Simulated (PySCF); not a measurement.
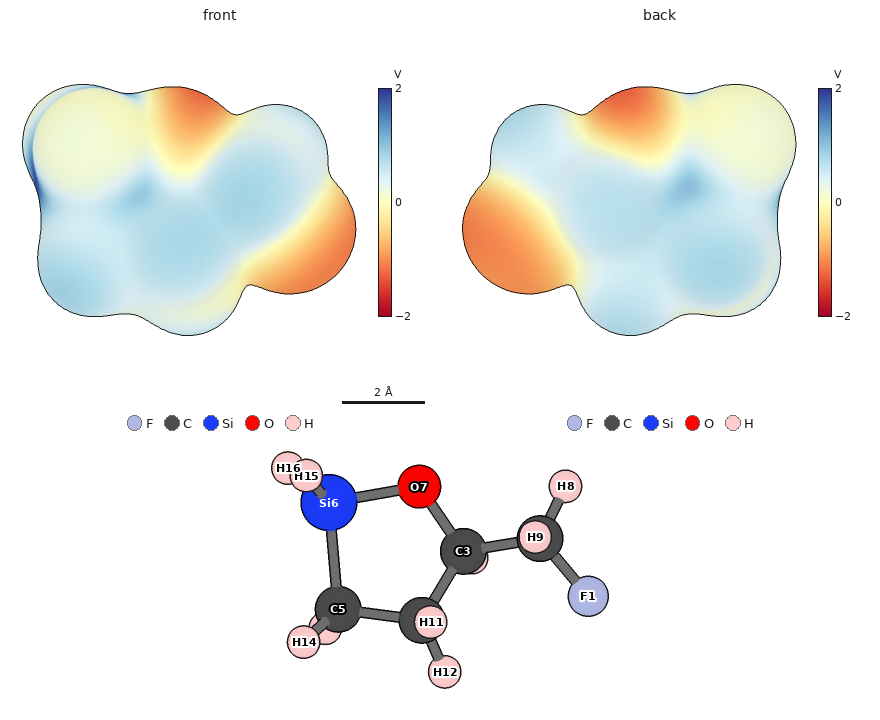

Figure 1: C4H9FOSi (SMILES FC[C@H]1CC[SiH2]O1). The electrostatic potential painted on the density surface at 0.002 e/bohr³, seen from the front and from behind; the colour scale runs from red (negative) to blue (positive). The bare structure is drawn below in the same view.

Geometry: GFN2-xTB.

Theory: PySCF, wB97X-D/def2-SVPD, SCF density, gas phase.

```yaml
atoms:
  - { symbol: F, position_ang: [2.8330, -0.9544, 0.1452] }
  - { symbol: C, position_ang: [2.1179, 0.2154, 0.1137] }
  - { symbol: C, position_ang: [0.7156, -0.0348, -0.4358] }
  - { symbol: C, position_ang: [-0.1395, -0.9164, 0.4811] }
  - { symbol: C, position_ang: [-1.6023, -0.6406, 0.1345] }
  - { symbol: Si, position_ang: [-1.5343, 1.2052, -0.3396] }
  - { symbol: O, position_ang: [0.0847, 1.2136, -0.5959] }
  - { symbol: H, position_ang: [2.6621, 0.9149, -0.5277] }
  - { symbol: H, position_ang: [2.0755, 0.6001, 1.1375] }
  - { symbol: H, position_ang: [0.8079, -0.5056, -1.4246] }
  - { symbol: H, position_ang: [0.0502, -0.6211, 1.5155] }
  - { symbol: H, position_ang: [0.1359, -1.9647, 0.3661] }
  - { symbol: H, position_ang: [-1.9083, -1.2516, -0.7152] }
  - { symbol: H, position_ang: [-2.2550, -0.8947, 0.9654] }
  - { symbol: H, position_ang: [-1.8264, 2.1253, 0.7533] }
  - { symbol: H, position_ang: [-2.2248, 1.5182, -1.5849] }
```

Where is the surface potential most negative and most positive?

Answer. The most negative region (about −1.2 V, or −28 kcal/mol for a unit charge) lies over O7, the most positive (about +1.6 V, or +37 kcal/mol for a unit charge) over Si6. O7 is a likely acceptor of a hydrogen bond.

The TDDFT wB97X-D/def2-SVPD run behind this (16 atoms in its input) needed 90 s on one thread of Arm Neoverse N1, with a peak memory of 0.91 GiB. The host was shared, so the time is rough.
